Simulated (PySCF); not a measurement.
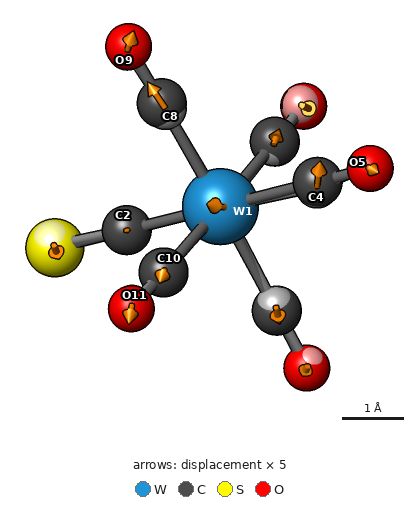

A relaxation of WC$_{6}$SO$_{5}$. The starting structure is drawn faded, the final one solid; orange arrows show the displacements, 5 times their true length. The two geometries are superimposed by the best rigid fit.

The picture is a ball-and-stick view, seen at a tilt.

The start comes from GFN2-xTB. Its atoms were then displaced at random by about 0.03 Å.

Method: PBE0-D3(BJ)/def2-SVP geometry optimisation, gas phase (PySCF). 

Q: What happened in the run?

A: Over 8 geometry steps the energy falls by 21.8 kcal/mol. The largest move after the best rigid fit is that of an O atom, 0.13 Å. By element the largest moves are O 0.13 Å, C 0.12 Å, W 0.10 Å, S 0.09 Å. Near-neighbour distances that change, for instance: C–W 1.931 → 2.076 Å, C–W 2.039 → 2.105 Å, C–O 1.194 → 1.141 Å, C–W 2.026 → 2.075 Å. Among the angles between lasting bonds that change: W–C–O 172.6° → 179.9°, W–C–O 173.9° → 179.0°, C–W–C 175.2° → 179.8°. The run took 11 min on 1 thread of AMD EPYC (shared host).
